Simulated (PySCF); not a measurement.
**CH3BCl2, SMILES `CB(Cl)Cl`: what the electrons do**

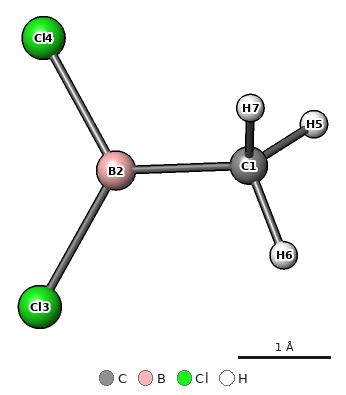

The molecule, with its atoms numbered as below. No frequency check shows the geometry to be a minimum.

Cartesian coordinates (Å):

```
C1      -0.0294    1.8857    0.0003
B2       0.0015    0.3052    0.0003
Cl3      1.4841   -0.5625   -0.0001
Cl4     -1.4642   -0.5963   -0.0000
H5      -0.5595    2.2657   -0.8730
H6       0.9623    2.3287    0.0061
H7      -0.5709    2.2662    0.8643
```

Part 1: Bonding charge

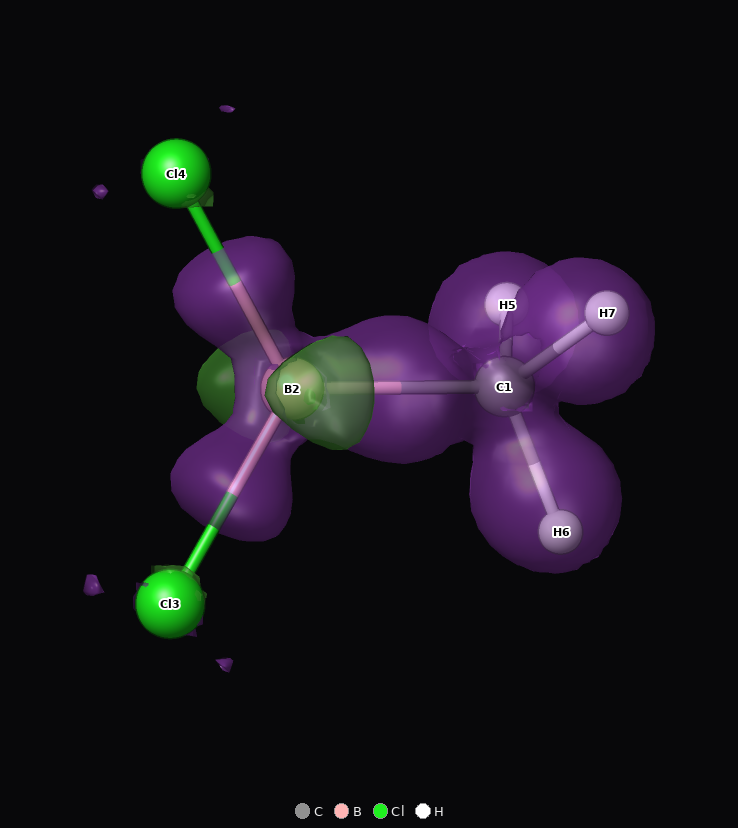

Deformation density (molecule less spherical, spin-averaged free atoms at the same positions), surfaces at ±0.12 e/Å³; purple: gain, green: loss.

Computed with PySCF, PBE/def2-TZVP, geometry: GFN2-xTB.

Question: How much density has each bond gained at its critical point, relative to the free atoms?

Answer: C1–H6: +0.66 e/Å³ at the bond critical point (bond length 1.09 Å, Mayer order 0.9). C1–H7 and C1–H5: +0.63 e/Å³ at the bond critical point (bond length 1.09 Å, Mayer order 0.9). C1–B2: +0.47 e/Å³ at the bond critical point (bond length 1.58 Å, Mayer order 1.0). B2–Cl3: +0.23 e/Å³ at the bond critical point (bond length 1.72 Å, Mayer order 1.4). B2–Cl4: +0.23 e/Å³ at the bond critical point (bond length 1.72 Å, Mayer order 1.4). In all, 1.4 electrons gather in the regions of gain relative to the promolecule.

Question: Where do the Hirshfeld charges lie?

Answer: The highest Hirshfeld charge is on B2 (+0.15 e), the lowest on C1 (−0.19 e).

| atom | charge (e) |
| --- | --- |
| C1 | −0.19 |
| B2 | +0.15 |
| Cl3 | −0.05 |
| Cl4 | −0.05 |
| H5 | +0.05 |
| H6 | +0.04 |
| H7 | +0.05 |

Part 2: Bond critical points

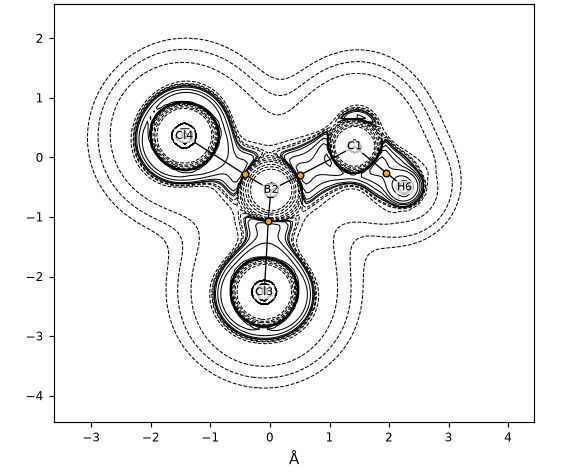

Negative Laplacian of the density (−∇²ρ) in the plane of C1, B2, Cl3, Cl4 and H6 (solid lines positive, dashed lines negative, contours at ±0.02 to ±8 a.u.), with bond paths and bond critical points (dots).

Question: At which bond critical points in this plane is charge locally concentrated, and at which depleted?

Answer: Concentrated (∇²ρ < 0): C1–H6 (−0.92 a.u.); C1–B2 (−0.43 a.u.). Depleted (∇²ρ > 0): B2–Cl3 (+0.02 a.u., H = −0.160); B2–Cl4 (+0.01 a.u., H = −0.159). A positive Laplacian with clearly negative H marks a strongly polar covalent bond, whose critical point lies close to the core of the less electronegative atom.

Question: Where along B2–Cl3 does the critical point lie?

Answer: 0.51 Å from B2 and 1.20 Å from Cl3.

Part 3: Local ionisation energy

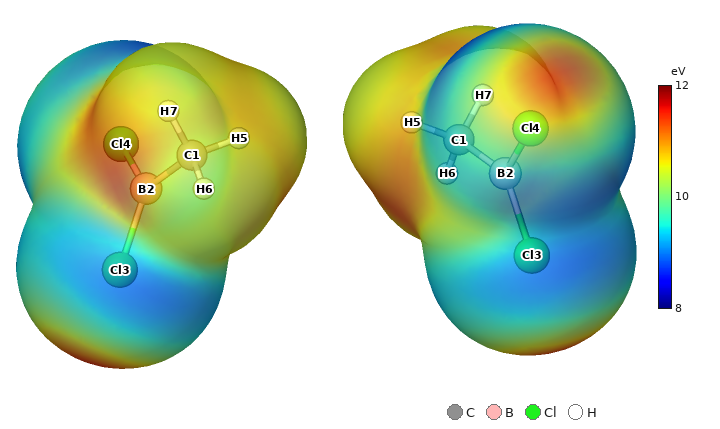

Average local ionisation energy on the surface of electron density 0.001 a.u. (back view left, front view right).

Question: Where are the most loosely bound electrons on this surface?

Answer: The lowest value is 8.8 eV, 2.1 Å from Cl4. Further minima include 8.8 eV, 2.1 Å from Cl4; 8.8 eV, 2.1 Å from Cl3; 10.2 eV, 1.4 Å from H6. For comparison, the highest occupied orbital lies at −7.5 eV.

Part 4: In an electric field

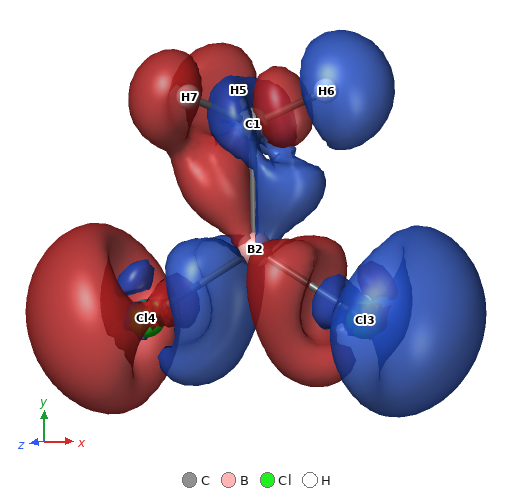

Change of the electron density in a uniform field of 0.21 V/Å, surfaces at ±0.0015 e/Å³ (blue: gain, red: loss).

PySCF calculation, PBE/def2-TZVP, gas phase; geometry: GFN2-xTB. A basis without diffuse functions makes polarisabilities too small.

The field was applied in both directions; the picture shows the one opposite to the script's first.

Question: Along which Cartesian direction does the field point?

Answer: Along −x: electrons gather on the +x side, against the field.

Question: How large is the response?

Answer: The induced dipole is 0.62 D (along the field); α along this axis, from the fields in both directions, is 61 bohr³ (9.0 Å³).

Part 5: Removing or adding an electron

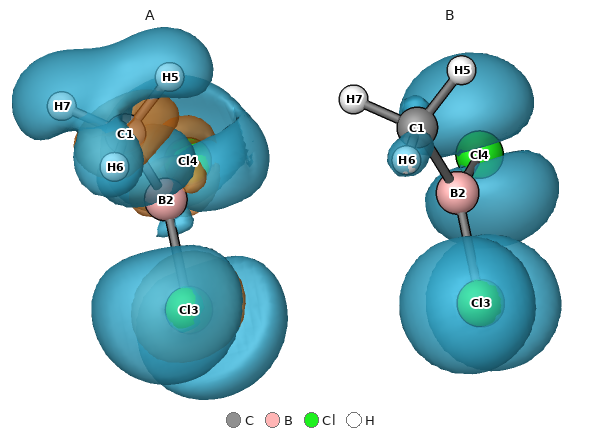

The Fukui function f⁻ from two separate SCF calculations and the density of the HOMO, at ±0.015 e/Å³ (light blue positive, orange negative).

Question: Which panel is which, and how good is the frozen-orbital picture?

Answer: A is f⁻ (it has negative regions), B the HOMO density. The HOMO lies on Cl3 (48 %) and Cl4 (45 %); f⁻ (Hirshfeld-condensed) is largest on Cl3 (0.43); the vertical ionisation energy is 10.96 eV (the stability of the cation's solution wasn't checked). Relaxation shifts 26 % of the electron between atoms. The orbital energy is −7.53 eV.

The PySCF runs shown took 16 s, 37 s and 6.3 min on 1 thread of Arm Neoverse V2 (shared host).
